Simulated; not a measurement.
## Geometry relaxation of Si2H8O (part 1 of 2)

System: Si2H8O.
Method: RKS PBE-D4/6-31G*.

The input holds or restrains some coordinates. It belongs to a series of runs on one base structure; here: pulled along the bonds that form and break, towards end B. Figures and captions count atoms from 1; the log counts them from 0 in places.

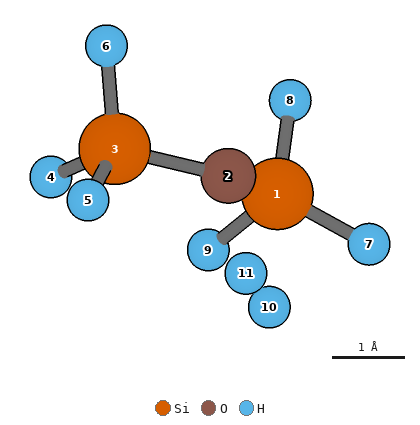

Figure 1. The input geometry (ball-and-stick view, seen at a tilt; atoms are numbered from 1 in the order of the input).

**Key numbers**

- outcome: converged under the restraints of the input
- total energy: −17920.6558 eV
- mean-field energy: −17920.4862 eV
- largest force (length of the vector) at the end, held atoms and coordinates included: 0.630 eV/Å
- hardware: 1 thread of Intel Xeon (Sapphire Rapids), 32 GiB of memory available, shared host
- wall time: 34 s
- peak memory: 0.13 GiB

**Input**
```yaml
crystal:
  periodic: [false, false, false]
  atoms:
    - { symbol: Si, position_ang: [0.0, 0.0, 0.0] }
    - { symbol: O, position_ang: [0.0, 0.0, 2.03] }
    - { symbol: Si, position_ang: [-1.3147, -0.4067, 2.9936] }
    - { symbol: H, position_ang: [-2.239, -1.2403, 2.2304] }
    - { symbol: H, position_ang: [-0.8506, -1.1432, 4.1657] }
    - { symbol: H, position_ang: [-1.9987, 0.8095, 3.4233] }
    - { symbol: H, position_ang: [1.3768, 0.0, -0.4862] }
    - { symbol: H, position_ang: [-0.6877, 1.1914, -0.4862] }
    - { symbol: H, position_ang: [-0.6877, -1.1914, -0.4862] }
    - { symbol: H, position_ang: [0.9186, -1.3949, 0.555] }
    - { symbol: H, position_ang: [0.7199, -1.0931, 1.4744] }
basis:
  gaussian: { orbitals: "6-31G*" }
hamiltonian:
  xc: pbe
  dispersion: d4
relax:
  f_tol: 0.15
  max_steps: 25
  restrain:
    - { distance: [0, 9], at: 1.46, k: 30.0 }
    - { distance: [10, 1], at: 1.01, k: 30.0 }
    - { distance: [0, 1], at: 2.88, k: 30.0 }
    - { distance: [10, 9], at: 1.86, k: 30.0 }
output:
  orbitals: {}
```

Launch command:
```bash
dft run input.yaml --threads 1 --pin off --max-ram 2048MiB --backend cpu --events-out ev --progress --plain --runs-dir out
```

**Output**
```
The last accepted step is kept in [file] (removed where the run ends without a failure and the disk answers)
Engine: dft, x86_64-unknown-linux-gnu
Functional definition: PBE
  parameter kappa = 0.804
  parameter beta = 0.06672455060314922
  exchange = pbe_x(kappa = kappa, mu = beta*pi^2/3)
  correlation = pbe_c(beta = beta)
915 factors; their error is unknown
mean field evaluation 1: about -17913.4931 eV, gradient 5.2e1 eV
mean field evaluation 2: about -17871.8892 eV, gradient 1.4e2 eV
mean field evaluation 4: about -17918.4736 eV, gradient 5.0e0 eV
mean field evaluation 8: about -17918.5678 eV, gradient 7.3e-2 eV
mean field evaluation 16: about -17918.4916 eV, gradient 6.4e-5 eV
mean field -17918.49162361 eV, -658.4924215776 hartree, gradient 6.4e-5 eV, S^2 0.000000; 0 other end points of the search recorded, 0 dependent functions left out
the calculation of the forces begins
reference -17918.49166391 eV, -658.4924230588 hartree; 22, 22 occupied and 47, 47 virtual orbitals, 915 factors
relax step   1: F+E_penalty+E_count = -17918.70841882 eV  Δ(F+E_penalty+E_count) = +0.000e0 eV  max|allowed force component| = 2.542e0 eV/Å  E_restraint = 26.14198653 eV  max|allowed force component, restraints' pulls added| = 2.724e1 eV/Å  Δτ_max = 0.0000 Å  (24 SCF iters, accepted)
  distance Si 0 - H 9 = 1.7600 Å
  distance H 10 - O 1 = 1.4219 Å
  distance Si 0 - O 1 = 2.0300 Å
  distance H 10 - H 9 = 0.9879 Å
these checks for a lower state are left out or cut short: starts, cluster_reference, orbital_swaps, neighbouring_geometries, increment
915 factors; their error is unknown
mean field -17917.46509661 eV, -658.4546974065 hartree, gradient 9.0e-6 eV, S^2 0.000000; 0 other end points of the search recorded, 0 dependent functions left out
[... from here on the field's lines of each further geometry are left out, up to the last ...]
relax step   2: F+E_penalty+E_count = -17917.66977873 eV  Δ(F+E_penalty+E_count) = +1.039e0 eV  max|allowed force component| = 2.679e0 eV/Å  E_restraint = 11.72418862 eV  max|allowed force component, restraints' pulls added| = 1.756e1 eV/Å  Δτ_max = 0.1950 Å  (31 SCF iters, accepted)
relax step   3: F+E_penalty+E_count = -17917.56922069 eV  Δ(F+E_penalty+E_count) = +1.006e-1 eV  max|allowed force component| = 2.388e0 eV/Å  E_restraint = 3.24975655 eV  max|allowed force component, restraints' pulls added| = 8.788e0 eV/Å  Δτ_max = 0.1948 Å  (28 SCF iters, accepted)
relax step   4: F+E_penalty+E_count = -17918.31354285 eV  Δ(F+E_penalty+E_count) = -7.443e-1 eV  max|allowed force component| = 2.034e0 eV/Å  E_restraint = 0.26521989 eV  max|allowed force component, restraints' pulls added| = 3.137e0 eV/Å  Δτ_max = 0.1944 Å  (28 SCF iters, accepted)
relax step   5: F+E_penalty+E_count = -17919.23967421 eV  Δ(F+E_penalty+E_count) = -9.261e-1 eV  max|allowed force component| = 1.599e0 eV/Å  E_restraint = 0.03481180 eV  max|allowed force component, restraints' pulls added| = 1.276e0 eV/Å  Δτ_max = 0.1948 Å  (25 SCF iters, accepted)
relax step   6: F+E_penalty+E_count = -17919.93708394 eV  Δ(F+E_penalty+E_count) = -6.974e-1 eV  max|allowed force component| = 9.986e-1 eV/Å  E_restraint = 0.01065353 eV  max|allowed force component, restraints' pulls added| = 7.045e-1 eV/Å  Δτ_max = 0.1950 Å  (24 SCF iters, accepted)
relax step   7: F+E_penalty+E_count = -17920.34036475 eV  Δ(F+E_penalty+E_count) = -4.033e-1 eV  max|allowed force component| = 7.793e-1 eV/Å  E_restraint = 0.01189358 eV  max|allowed force component, restraints' pulls added| = 3.533e-1 eV/Å  Δτ_max = 0.2000 Å  (24 SCF iters, accepted)
relax step   8: F+E_penalty+E_count = -17920.45142446 eV  Δ(F+E_penalty+E_count) = -1.111e-1 eV  max|allowed force component| = 7.822e-1 eV/Å  E_restraint = 0.01517302 eV  max|allowed force component, restraints' pulls added| = 1.555e-1 eV/Å  Δτ_max = 0.1695 Å  (25 SCF iters, accepted)
relax step   9: F+E_penalty+E_count = -17920.46341267 eV  Δ(F+E_penalty+E_count) = -1.199e-2 eV  max|allowed force component| = 9.609e-1 eV/Å  E_restraint = 0.01532402 eV  max|allowed force component, restraints' pulls added| = 2.889e-1 eV/Å  Δτ_max = 0.1589 Å  (24 SCF iters, accepted)
relax step  10: F+E_penalty+E_count = -17920.50577455 eV  Δ(F+E_penalty+E_count) = -4.236e-2 eV  max|allowed force component| = 1.112e0 eV/Å  E_restraint = 0.05239239 eV  max|allowed force component, restraints' pulls added| = 1.224e0 eV/Å  Δτ_max = 0.1943 Å  (25 SCF iters, accepted)
relax step  11: F+E_penalty+E_count = -17920.54579663 eV  Δ(F+E_penalty+E_count) = -4.002e-2 eV  max|allowed force component| = 9.886e-1 eV/Å  E_restraint = 0.02399095 eV  max|allowed force component, restraints' pulls added| = 6.081e-1 eV/Å  Δτ_max = 0.2000 Å  (22 SCF iters, accepted)
relax step  12: F+E_penalty+E_count = -17920.59249584 eV  Δ(F+E_penalty+E_count) = -4.670e-2 eV  max|allowed force component| = 7.696e-1 eV/Å  E_restraint = 0.01586528 eV  max|allowed force component, restraints' pulls added| = 3.593e-1 eV/Å  Δτ_max = 0.2000 Å  (25 SCF iters, accepted)
relax step  13: F+E_penalty+E_count = -17920.63359040 eV  Δ(F+E_penalty+E_count) = -4.109e-2 eV  max|allowed force component| = 5.725e-1 eV/Å  E_restraint = 0.01166987 eV  max|allowed force component, restraints' pulls added| = 1.103e-1 eV/Å  Δτ_max = 0.2000 Å  (25 SCF iters, accepted)
relax step  14: F+E_penalty+E_count = -17920.64001479 eV  Δ(F+E_penalty+E_count) = -6.424e-3 eV  max|allowed force component| = 6.221e-1 eV/Å  E_restraint = 0.00975678 eV  max|allowed force component, restraints' pulls added| = 2.989e-1 eV/Å  Δτ_max = 0.1975 Å  (22 SCF iters, accepted)
relax step  15: F+E_penalty+E_count = -17920.64442804 eV  Δ(F+E_penalty+E_count) = -4.413e-3 eV  max|allowed force component| = 5.683e-1 eV/Å  E_restraint = 0.01106299 eV  max|allowed force component, restraints' pulls added| = 2.571e-1 eV/Å  Δτ_max = 0.1119 Å  (23 SCF iters, accepted)
the calculation of the forces begins
reference -17920.48622132 eV, -658.5657216918 hartree; 22, 22 occupied and 47, 47 virtual orbitals, 915 factors
relax step  16: F+E_penalty+E_count = -17920.65575793 eV  Δ(F+E_penalty+E_count) = -1.133e-2 eV  max|allowed force component| = 5.116e-1 eV/Å  E_restraint = 0.01142581 eV  max|allowed force component, restraints' pulls added| = 7.727e-2 eV/Å  Δτ_max = 0.0876 Å  (21 SCF iters, accepted)
  distance Si 0 - H 9 = 1.4769 Å
  distance H 10 - O 1 = 0.9900 Å
  distance Si 0 - O 1 = 2.8875 Å
  distance H 10 - H 9 = 1.8645 Å
915 factors; their error is unknown
mean field evaluation 128: about -17920.4862 eV, gradient 2.8e-5 eV
```

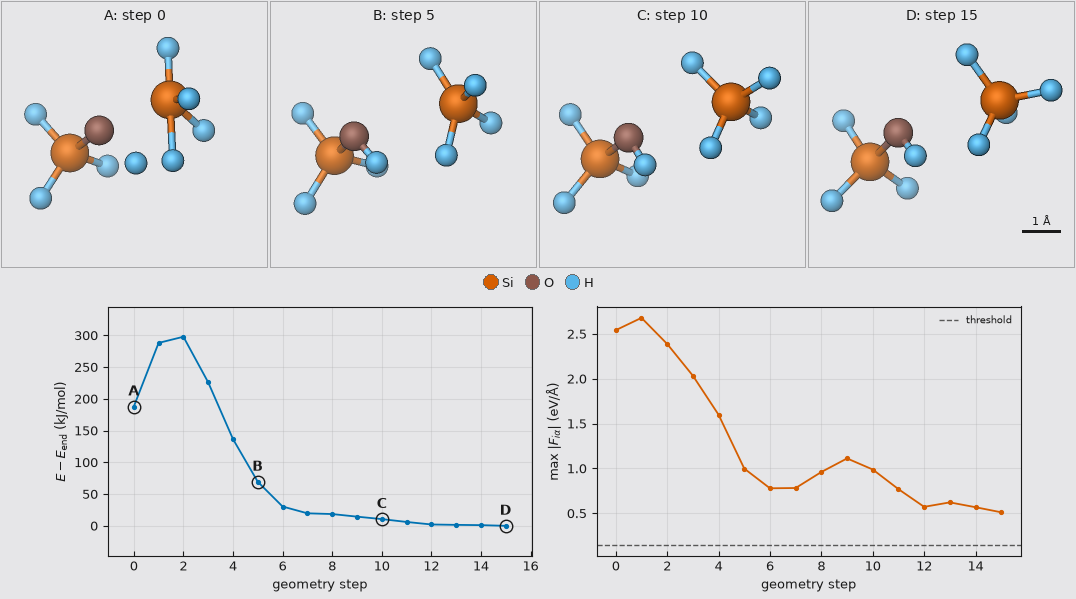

Figure 2. Frames of the restrained relaxation (ball-and-stick view, seen at a tilt) above the curves, on which the letters mark them (the first geometry is step 0 here and step 1 in the log).

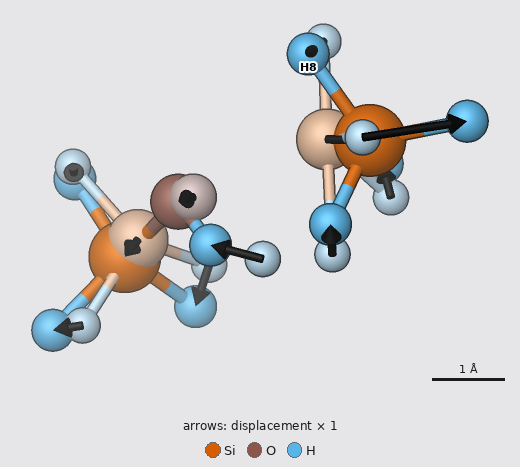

Figure 3. Start (faint) and end (solid) with the displacements as black arrows, at true length (ball-and-stick view, seen at a tilt). The two geometries are laid on each other by the best rigid fit. The energy falls by 187.9 kJ/mol in 15 geometry steps. The largest force component goes from 2.5 to 0.51 eV/Å. The largest move after the best rigid fit is that of H7, 1.52 Å. By element the largest moves are H 1.52 Å, Si 0.72 Å, O 0.35 Å. Among the contacts that change: O2–H11 1.422 → 0.990 Å, Si1–H10 1.760 → 1.477 Å, Si1–H7 1.460 → 1.502 Å, Si1–H8 1.459 → 1.493 Å. New bonds form: O2–H11 (1.42 → 0.99 Å). Among the angles that change: H8–Si1–H10 176.6° → 110.9°, H7–Si1–H10 67.2° → 106.6°, H9–Si1–H10 72.8° → 110.0°. (Atoms are counted from 1 in the order of the input.)

```
mean field -17920.48617787 eV, -658.5657200948 hartree, gradient 6.3e-5 eV, S^2 0.000000; 1 other end points of the search recorded, 0 dependent functions left out
the calculation of the forces begins
reference -17920.48622132 eV, -658.5657216918 hartree; 22, 22 occupied and 47, 47 virtual orbitals, 915 factors
Total energy: -17920.65580139 eV, -658.5719536443 hartree
Atom 0 at     0.456442    -0.185917    -0.531006 Å, force    -0.223579     0.291496    -0.511634 eV/Å
Atom 1 at    -0.264895    -0.034637     2.260837 Å, force     0.301918    -0.318768     0.068100 eV/Å
Atom 2 at    -1.529236    -0.577906     3.235629 Å, force     0.054806    -0.020637    -0.036655 eV/Å
Atom 3 at    -2.334695    -1.668050     2.582291 Å, force    -0.007633    -0.000254     0.007860 eV/Å
Atom 4 at    -1.028138    -1.107204     4.551632 Å, force    -0.012960     0.000775     0.009141 eV/Å
Atom 5 at    -2.396379     0.615479     3.471048 Å, force    -0.002217     0.003594    -0.004654 eV/Å
Atom 6 at     1.069436    -0.395359    -1.886650 Å, force    -0.000705    -0.007554    -0.008330 eV/Å
Atom 7 at     0.536409     1.264743    -0.188316 Å, force    -0.000836    -0.005801     0.003575 eV/Å
Atom 8 at    -0.955170    -0.676312    -0.571545 Å, force    -0.009044     0.002592     0.010337 eV/Å
Atom 9 at     1.246559    -0.996283     0.417788 Å, force     0.336386    -0.304419     0.201107 eV/Å
Atom 10 at     0.436567    -0.707252     2.072092 Å, force    -0.436136     0.358975     0.261152 eV/Å
Dipole moment:     0.049205    -0.218848     0.087816 e Å
```

**Trajectory as extended XYZ (Å, eV, eV/Å), 16 frames, from step=1 to step=16**
```
11
Properties=species:S:1:pos:R:3:forces:R:3 step=1 energy=-17918.70842
Si    0.0000    0.0000    0.0000    0.3777  -0.5770   2.1688
O     0.0000    0.0000    2.0300   -0.2342   0.9859  -2.0558
Si   -1.3147   -0.4067    2.9936    0.3013   0.4072  -0.4255
H    -2.2390   -1.2403    2.2304   -0.6103  -0.5077  -0.3514
H    -0.8506   -1.1432    4.1657    0.2973  -0.3538   0.5728
H    -1.9987    0.8095    3.4233   -0.4449   0.5823   0.2874
H     1.3768    0.0000   -0.4862    0.4841   0.7720  -0.6366
H    -0.6877    1.1914   -0.4862   -0.5585   0.8930   0.3464
H    -0.6877   -1.1914   -0.4862   -0.7438  -0.2482  -0.5093
H     0.9186   -1.3949    0.5550    0.4213  -0.8067   2.5418
H     0.7199   -1.0931    1.4744    0.7098  -1.1468  -1.9387
11
Properties=species:S:1:pos:R:3:forces:R:3 step=2 energy=-17917.66978
Si    0.0350   -0.0513   -0.1146    0.3908  -0.4958   1.6436
O     0.0443   -0.0329    2.1482    1.4019  -0.2743  -2.6791
Si   -1.3253   -0.4085    3.0044   -0.2038  -0.1666   0.4057
H    -2.2449   -1.2455    2.2261   -0.4814  -0.3779  -0.3470
H    -0.8498   -1.1476    4.1735    0.0237  -0.3794   0.6453
H    -2.0040    0.8164    3.4269   -0.3415   0.5561   0.1549
H     1.3977    0.0082   -0.5029    1.3156   1.0765  -1.4747
H    -0.6903    1.1953   -0.4825   -0.3293   0.4935   0.7591
H    -0.7020   -1.2065   -0.5004   -1.3283  -0.6877  -1.1875
H     0.9164   -1.3938    0.3988    0.0227  -0.3598   2.6155
H     0.6598   -1.0026    1.6363   -0.4706   0.6154  -0.5360
11
Properties=species:S:1:pos:R:3:forces:R:3 step=3 energy=-17917.56922
Si    0.0740   -0.1131   -0.2565   -0.0308   0.1649   1.0627
O     0.0990   -0.0728    2.2668    1.7665  -0.6624  -2.3879
Si   -1.3333   -0.4163    3.0190   -0.2056  -0.3687   0.6541
H    -2.2505   -1.2496    2.2207   -0.3419  -0.2629  -0.3371
H    -0.8534   -1.1549    4.1857   -0.2627  -0.4695   0.7938
H    -2.0073    0.8237    3.4273   -0.1782   0.4577   0.0381
H     1.4296    0.0283   -0.5382    2.0227   1.2421  -2.1286
H    -0.6915    1.1964   -0.4650    0.0715  -0.1697   1.0247
H    -0.7307   -1.2246   -0.5296   -1.8063  -1.1338  -1.8088
H     0.9004   -1.3772    0.2873   -0.1338  -0.1764   2.3309
H     0.6006   -0.9085    1.7962   -0.9015   1.3787   0.7581
```
